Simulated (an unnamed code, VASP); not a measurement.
**Cross-check of CsH between VASP and the unnamed code**

Aim: how closely do two programs agree when they are given the same cell, functional and k mesh? The cell is generated by rule, not measured, and may not be a known phase. The cell is taken from a series of VASP runs on this material, whose earlier steps may have relaxed, scaled or displaced it; both programs get it as it stands. Valence electrons are named where the data sets of a main pair hold unlike numbers.

Main program and level: unnamed code; plane waves, with VASP 6.6.1 beside it; zone-centre phonons at PBE and band structure at HSE06.

The structure was built from a prototype and need not be the compound's stable phase.

### 1. Starting point

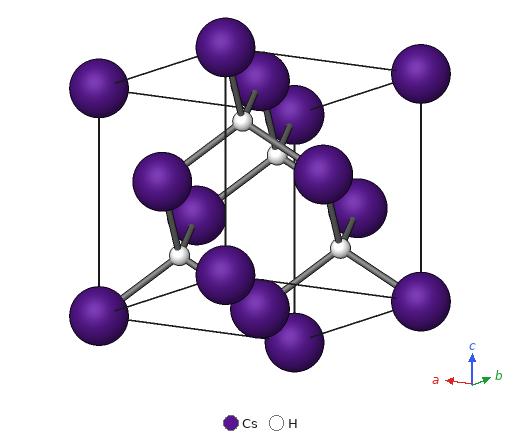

The starting structure, seen from a free direction (caesium purple, hydrogen white). This picture shows the conventional cell, with its axes. Bonds to atoms that aren't drawn are left out. Some periodic images of atoms are drawn too.

### 2. The unnamed code: zone-centre phonons, PBE

The unnamed code runs on its default PAW (the set named soft_2) files.

Second derivatives magnify differences that forces hide, and they need a tight electronic threshold.

Contents of input.yaml:

```yaml
crystal:
  lattice:
    - [0.0, 3.33223, 3.33223]
    - [3.33223, 0.0, 3.33223]
    - [3.33223, 3.33223, 0.0]
  atoms:
    - { symbol: Cs, position: [0.0, 0.0, 0.0] }
    - { symbol: H, position: [0.25, 0.25, 0.25] }
hamiltonian:
  xc: pbe
  pseudopotentials: { kind: paw }
kpoints:
  mp_grid: { grid: [10, 10, 10] }
scf:
  occupations: { method: fixed }
phonons:
  method: dfpt
  qpoints: [[0, 0, 0]]
  dielectric: true
  rigid_motions: translations
```

Run with:

```bash
$ dft run input.yaml --threads 4 --pin off --max-ram 9216MiB --backend cpu --events-out ev --progress --plain --runs-dir out
```

Numbers of over 12 decimals in the logs are rounded to 6 here.

Log:

```text
Engine: dft, aarch64-unknown-linux-gnu
Pseudopotentials: kind: paw
Pseudopotential: Cs, paw, valence charge 9, recommended cutoff 420 eV (normal), Cs.paw
Pseudopotential: H, paw, valence charge 1, recommended cutoff 420 eV (normal), H.paw
Functional definition: PBE
  parameter kappa = 0.804
  parameter beta = 0.066725
  exchange = pbe_x(kappa = kappa, mu = beta*pi^2/3)
  correlation = pbe_c(beta = beta)
Crystal: 2 atoms, lattice volume = 74.001 Å³
Basis set: ecut = 420 eV, 1459 PW (Γ), exchange–correlation on 64×64×64 points (8 copies of the dense FFT grid, shifted against one another)
Bands: 9, of which v1, the nominal top of the filled ones, is band 5 counted from 1 (4 counted from 0)
Symmetry: 24 space group operations
k-points: 171 of 1000 (irreducible under 4 space group operations, time reversal used)
Non-local potential: Cs, projectors of the file, l = 0: 3, l = 1: 2, l = 2: 2, l = 3: 2
Non-local potential: H, projectors of the file, l = 0: 2, l = 1: 1
PAW form: soft (Blöchl's): semilocal exchange-correlation on the pseudo side does not see the compensation charge
PAW one-centre angular grid: Cs, 194 points (default); XC on 64 Gauss nodes
PAW one-centre angular grid: H, 110 points (default); XC on 64 Gauss nodes
Initial density: superposition of atomic densities (neutral atoms: chi_scale 0, normalization atom), corrected by the library's trained network
Initial wavefunctions: pseudopotential atomic-orbital guess
Functional: x = pbe(κ = 0.804, μ = 0.219515), c = pbe(β = 0.066725)
SCF iter   1: F=—  HF=-5686.806991 eV  |F-HF|=—  |Δ(HF+E_count)|=         —  Δρ=9.85e-4  dr2=1.11e-3  ethr=1.77e-3  ⟨swp⟩=4.0  Hψ=9776  notcnv=0  defer=313
preconditioner: auto → none  [insulator: Δε(μ)=2.765 eV  Ē_g=11.179 eV  n_scr=14 (ndim 8)  ℏωp=12.2 eV  f_vac=0.132  ε∞_Penn≈2.2]
SCF iter   2: F=—  HF=-5686.807635 eV  |F-HF|=—  |Δ(HF+E_count)|=   6.45e-4  Δρ=4.88e-4  dr2=1.75e-4  ethr=1.11e-5  ⟨swp⟩=2.1  Hψ=3914  notcnv=0  defer=328
SCF iter   3: F=—  HF=-5686.807910 eV  |F-HF|=—  |Δ(HF+E_count)|=   2.75e-4  Δρ=1.55e-4  dr2=1.85e-5  ethr=1.75e-6  ⟨swp⟩=2.9  Hψ=2596  notcnv=0  defer=328
SCF iter   4: F=—  HF=-5686.807961 eV  |F-HF|=—  |Δ(HF+E_count)|=   5.12e-5  Δρ=2.54e-5  dr2=3.70e-7  ethr=1.85e-7  ⟨swp⟩=2.0  Hψ=2587  notcnv=0  defer=328
SCF iter   5: F=—  HF=-5686.807962 eV  |F-HF|=—  |Δ(HF+E_count)|=   8.93e-7  Δρ=9.60e-6  dr2=4.56e-8  ethr=3.70e-9  ⟨swp⟩=2.1  Hψ=2320  notcnv=0  defer=123
SCF iter   6: F=—  HF=-5686.807963 eV  |F-HF|=—  |Δ(HF+E_count)|=   2.46e-7  Δρ=9.55e-7  dr2=5.16e-10  ethr=4.56e-10  ⟨swp⟩=2.0  Hψ=2224  notcnv=0  defer=136
SCF iter   7: F=-5686.807963 eV  HF=-5686.807963 eV  |F-HF|=9.73e-11  |Δ(HF+E_count)|=   6.01e-9  Δρ=1.26e-7  dr2=8.54e-12  ethr=1.00e-12  ⟨swp⟩=10.0  Hψ=11676  notcnv=0
SCF 1 converged in 7 iterations: F = -5686.807963 eV  dr2 = 8.54e-12
  greatest PAW one-centre occupation: 0.927 electrons in one spin orbital (limit 2), on the Cs atom at site 0 (counted from 0), in its partial waves of l = 0
NSCF: frozen V_eff on 2 k-points
DFPT response loops at Γ: preconditioner auto → none (the input reference at scf.mixing.eps_inf says where Resta's filter doesn't serve); β = 0.50; Broyden in place of MSR1
SCF converged after 7 iterations
Free energy (F): -5686.807963 eV
Harris-Foulkes:  -5686.807963 eV  (|F-HF|=9.73e-11)
Internal energy: -5686.807963 eV  (E = F + TS)
E sigma→0 (E₀):  -5686.807963 eV
Fermi energy:    2.244447 eV
--- Per-component energies (eV) ---
  E_band       = -67.060940
  E_kinetic    = 156.305091
  E_local      = -308.949018  (includes V_loc(G=0)·N_el)
  E_nonlocal   = 31.552962
  E_hartree    = 106.995783
  E_xc         = -183.780112
  E_vxc        = -138.667144  (∫ρ·V_xc dr)
  E_paw        = -5067.177315  (= ΣΔE_a)
  E_vpaw       = -21.293302  (= ΣTr[D̂ρ^β])
  E_aug_tail   = -0.001113  (compensation charges beyond the density's cutoff)
  E_ewald      = -421.754241
  E_smearing   = -0.000000  (= −TS)
  E_closure    = 0.000000  (closes the sum)
  Σ components = -5686.807963   (vs F -5686.807963, Δ=0.00e0)
--- Band table (eV; the first three rows and the last of 171) ---
  k-point 0: bands = ["-18.7417", "-5.3448", "-5.3448", "-5.3448", "1.0235", "6.6037", "7.4284", "7.4284", "7.4284"]
  k-point 1: bands = ["-18.7371", "-5.4114", "-5.3518", "-5.3518", "1.1381", "6.1646", "7.5051", "7.5051", "8.0408"]
  k-point 2: bands = ["-18.7251", "-5.5768", "-5.3701", "-5.3701", "1.4112", "5.7622", "7.6258", "7.6258", "8.8055"]
  k-point 170: bands = ["-18.6788", "-5.8081", "-5.6979", "-5.5281", "2.2287", "5.8442", "6.5160", "7.8401", "9.8238"]
--- Phonons (Γ-DFPT): 2 representative perturbations + reference, on 171 of 1000 k-points (Σ response iterations 8) ---
  k mesh reduced under 4 symmetry operations, with k and −k counted as one. Each operation leaves every solved perturbation unchanged. A smaller set is not considered because the run solves the response to a homogeneous field
  ASR residual: 8.663e-5 → 0.000e0 eV/Å²; symmetrization residual: 2.079e-7 eV/Å²
  ASR residual per site (eV/Å²): 7.33e-5 8.66e-5
  Γ frequencies (cm⁻¹): 0.00 0.00 0.00 557.92 557.92 557.92
  ε∞ (high-frequency dielectric tensor):
        2.710397     0.000000     0.000000
       -0.000000     2.710397     0.000000
        0.000000     0.000000     2.710397
  ε⁰ (static dielectric tensor: ions relaxed, cell fixed):
        4.852396    -0.000000    -0.000000
       -0.000000     4.852396     0.000000
       -0.000000     0.000000     4.852396
  ε⁰ − ε∞ (ionic part):
        2.141999    -0.000000    -0.000000
       -0.000000     2.141999     0.000000
       -0.000000     0.000000     2.141999
  softest optical mode at Γ: 557.92 cm⁻¹; the repairs (sum rule, projections) moved no ω² at Γ by more than (4.87 cm⁻¹)²
  Born effective charges Z* (e; rows j = field, columns β = displacement):
    site 0:
         1.00156    0.00000   -0.00000
        -0.00000    1.00156   -0.00000
        -0.00000    0.00000    1.00156
    site 1:
        -1.00156   -0.00000    0.00000
         0.00000   -1.00156    0.00000
         0.00000    0.00000   -1.00156
  Z* charge neutrality: 6.621e-5 e pre-enforcement
  k-mesh period / interband length: 47.1 Å / 1.13 Å = 41.69 at k = (0.1000, 0.3000, 0.4000), direct gap 3.435 eV — 14 or more, which is no proof of convergence
  optical modes at Γ without the LO–TO term, one row a degenerate level:
      ω (cm⁻¹)  modes    IR ((D/Å)²/amu)
        557.92      3            69.3997
  optical modes at Γ + LO–TO along q̂ = [1.0000, 0.0000, 0.0000]:
      ω (cm⁻¹)  modes    IR ((D/Å)²/amu)
        557.92      2            46.2665
        746.50      1            23.1332
  optical modes at Γ + LO–TO along q̂ = [0.0000, 1.0000, 0.0000]:
      ω (cm⁻¹)  modes    IR ((D/Å)²/amu)
        557.92      2            46.2665
        746.50      1            23.1332
  optical modes at Γ + LO–TO along q̂ = [0.0000, 0.0000, 1.0000]:
      ω (cm⁻¹)  modes    IR ((D/Å)²/amu)
        557.92      2            46.2665
        746.50      1            23.1332
--- Phonons (arbitrary-q DFPT): 1 explicit q-point ---
  q = [0, 0, 0] (of the zone-centre solve; hermiticity 3.63e-7, symmetrization 1.74e-14): -0.00 -0.00 -0.00 557.92 557.92 557.92
  sum rule: each row above includes the acoustic sum rule's correction from the zone centre's row sums; it moved no ω² by more than (4.83 cm⁻¹)²
```

Wall time 18 s (4 threads of Arm Neoverse V1, shared host); peak memory 0.72 GiB; 65 s of CPU time.

Reading the cycles: dr2 is the Hartree energy of the density residual (eV), the measure of convergence; HF is the Harris–Foulkes estimate of the energy, which meets the free energy F at convergence.

(Continued in part 2 of 3.)

[Lines on the potential files, build, host, timing and source positions are cut from VASP's logs without a mark.]

[Logs are printed without paths, hosts, clocks, repeated set-up lines and the standing remarks that a program may print on its own settings, such as how far it seeks lower states.]

[Hosts, paths, dates, database ids (printed as entryN), source tags and the programs' standing remarks are cut or masked in the printed files.]
